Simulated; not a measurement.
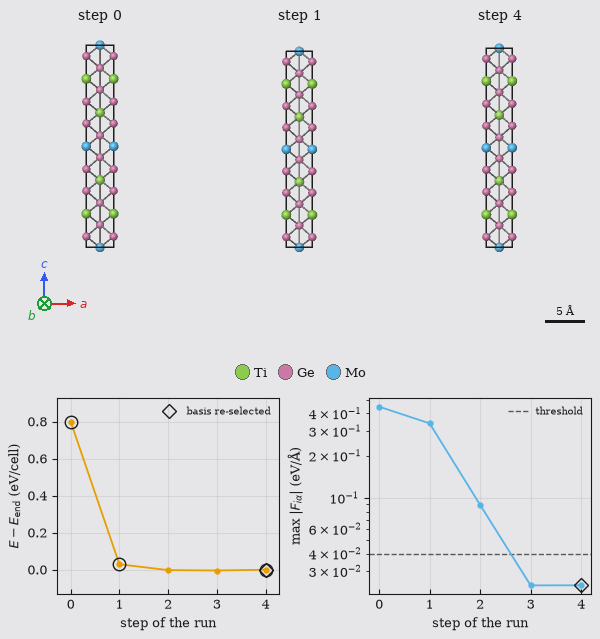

Frames of a relaxation of crystalline Ti₂Ge₆Mo (a generated structure, set up in I4/mmm) (coarse preliminary run), marked on the history of the run. A ball-and-stick model of the conventional cell (2 times the calculation's cell), seen along the b axis. Lengths and directions refer to the drawn axes.

All numbers below come from an electronic-structure code, DFT PBE, scalar-relativistic, plane waves, PAW. Set-up: plane-wave cutoff 420 eV; k-point mesh 6 × 6 × 6; occupations gaussian; smearing width 0.1 eV; no spin polarisation; cell and atoms relaxed; force threshold 0.04 eV/Å; at most 70 steps.

Q: Describe the path.

A: The largest moves relative to the cell, 0.060 Å, are those of Ge atoms. Largest moves by element: Ge 0.060 Å, Ti 0.043 Å. Mo stays in place. The drawn cell changes as follows: a = b 3.527 → 3.346 Å (−5.1 %), c 26.087 → 25.691 Å (−1.5 %); the volume changes by −11.4 %. Some distances before and after: Ge–Ge 2.929 → 2.791 Å, Ge–Mo 2.863 → 2.727 Å, Ge–Ti 2.863 → 2.750 Å, Ge–Mo 2.942 → 2.837 Å. The space group stays I4/mmm (No. 139). The energy falls by 0.800 eV per cell of the calculation in 3 accepted moves (4 points after the start). The largest force component goes from 0.45 to 0.024 eV/Å. The pressure goes from −11.33 to 0.01 GPa. At 1 point the geometry stayed and the basis and grid were re-selected for the new cell (energy shift of 4.3 meV per cell of the calculation at most each time). Energy changes below include the shifts from bases selected anew. From step 0 to 1: Ge atoms move most (0.04 Å), volume −12.3 %, energy −0.771 eV per cell of the calculation. From step 1 to 4: Ge atoms move most (0.03 Å), volume +1.1 %, energy −29.3 meV per cell of the calculation.

```tsv
step	E − E(0), meV/atom	largest force component, eV/Å	pressure, GPa	volume, Å³/atom	note
0	0.00	0.4473	-11.33	18.025	
1	-85.63	0.3401	1.68	15.807	
2	-89.13	0.0891	-0.19	15.999	
3	-89.37	0.0238	0.00	15.978	
4	-88.89	0.0238	0.01	15.978	same geometry, new basis
```

The PBE cell relaxation behind this (9 atoms in its input) needed 40 s (wall time) on 4 threads of Intel Xeon at 2.7 GHz, with a peak memory of 0.81 GiB. The command was `dft run input.yaml --threads 4 --pin off --max-ram 8192MiB --backend cpu --events-out ev --progress --plain --runs-dir out`. The host was shared, so the time is rough. The program was a development build.
